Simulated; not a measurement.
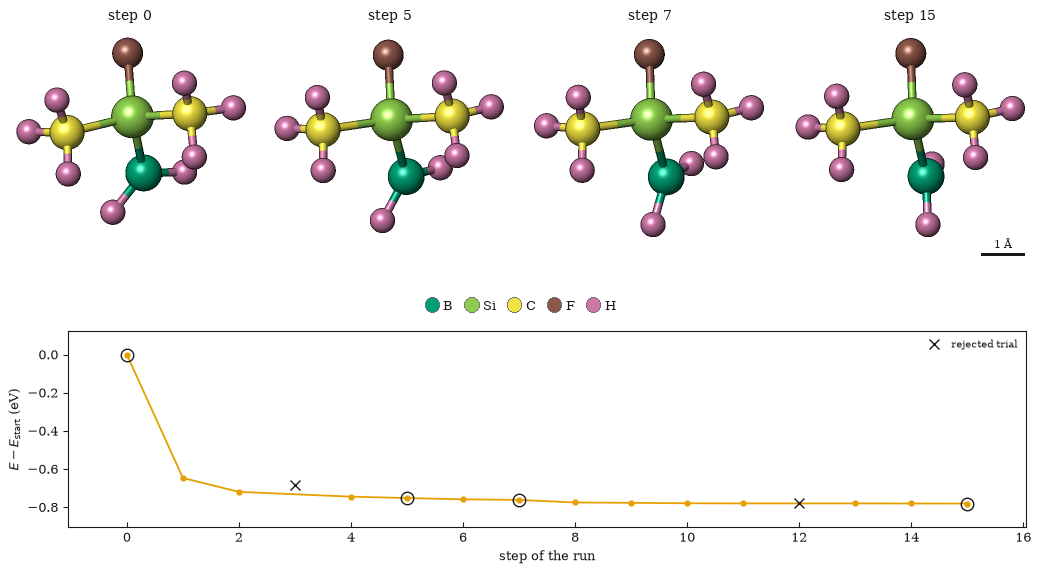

Frames of a relaxation of C$_{2}$H$_{8}$BFSi, marked on the history of the run. Style: ball-and-stick. Shown from a free direction.

The run prepares the start of a later molecular dynamics calculation, from a guessed geometry.

Theory: RKS BHLYP-D4/6-31G.

Input file:
```yaml
crystal:
  periodic: [false, false, false]
  atoms:
    - { symbol: B, position_ang: [-0.6117, 1.7709, -0.2351] }
    - { symbol: Si, position_ang: [0.2942, 0.1313, -0.378] }
    - { symbol: C, position_ang: [1.1015, -0.2345, 1.2365] }
    - { symbol: C, position_ang: [-0.8284, -1.2253, -0.7886] }
    - { symbol: F, position_ang: [1.4619, 0.2363, -1.6115] }
    - { symbol: H, position_ang: [-0.6472, 2.4417, 0.7629] }
    - { symbol: H, position_ang: [-1.235, 2.2269, -1.1732] }
    - { symbol: H, position_ang: [1.887, 0.5945, 1.4864] }
    - { symbol: H, position_ang: [1.6856, -1.1808, 1.2157] }
    - { symbol: H, position_ang: [0.3723, -0.3074, 2.0747] }
    - { symbol: H, position_ang: [-0.3637, -2.1967, -0.8395] }
    - { symbol: H, position_ang: [-1.6477, -1.3012, 0.0326] }
    - { symbol: H, position_ang: [-1.4484, -0.9905, -1.7681] }
basis:
  gaussian: { orbitals: "6-31G" }
hamiltonian:
  xc: { name: BHLYP }
  dispersion: d4
relax:
  f_tol: 0.02
  max_steps: 40
scf:
  lower_state_search: "off"
```

Command:
```bash
dft run input.yaml --threads 1 --pin off --max-ram 2048MiB --backend cpu --events-out ev --progress --plain --runs-dir out
```

Describe the path.

The energy falls by 0.781 eV in 13 accepted moves (15 points after the start). The largest force component goes from 4.3 to 0.013 eV/Å. The line search rejected the trial steps at points 3, 12 of the run, counted from 0. The forces were under the threshold at step 11 (counted from 0), but the run went on from there. The atom that moves furthest after the best rigid fit is H7 (0.97 Å). By element the largest moves are H 0.97 Å, B 0.17 Å, C 0.14 Å, F 0.11 Å, Si 0.05 Å. Some distances before and after: B1–Si2 1.879 → 2.014 Å, C4–H13 1.183 → 1.086 Å, Si2–C4 1.808 → 1.895 Å, C3–H8 1.169 → 1.086 Å. Bond angles that change, for instance: Si2–B1–H6 124.3° → 119.1°, H12–C4–H13 103.2° → 108.4°, Si2–C4–H11 114.8° → 110.1°. Among other motions, groups turn about B1–Si2 by about 60°. From step 0 to 5: H atoms move most (0.31 Å), energy −0.752 eV. From step 5 to 7: H6 moves most (0.33 Å), energy −0.010 eV. From step 7 to 15: H7 moves most (0.48 Å), energy −0.019 eV.

```tsv
step	E − E(0), eV	largest force component, eV/Å	note
0	0.0000	4.2953	
1	-0.6468	1.6806	
2	-0.7198	0.4275	
3	-0.6820	1.0080	rejected
4	-0.7449	0.1640	
5	-0.7523	0.0894	
6	-0.7589	0.1076	
7	-0.7619	0.4399	
8	-0.7754	0.1139	
9	-0.7773	0.1413	
10	-0.7796	0.0616	
11	-0.7803	0.0167	
12	-0.7802	0.0903	rejected
13	-0.7804	0.0688	
14	-0.7807	0.0301	
15	-0.7808	0.0127
```

Limits of the set-up: the basis has no polarisation functions, which atoms past neon need.

Cost: the BHLYP-D4/6-31G relaxation behind this (13 atoms in its input) needed 29 s of wall time on one thread of Intel Xeon 6975P-C (Granite Rapids), with a peak memory of 0.17 GiB. The host was shared, and the program was a development build.
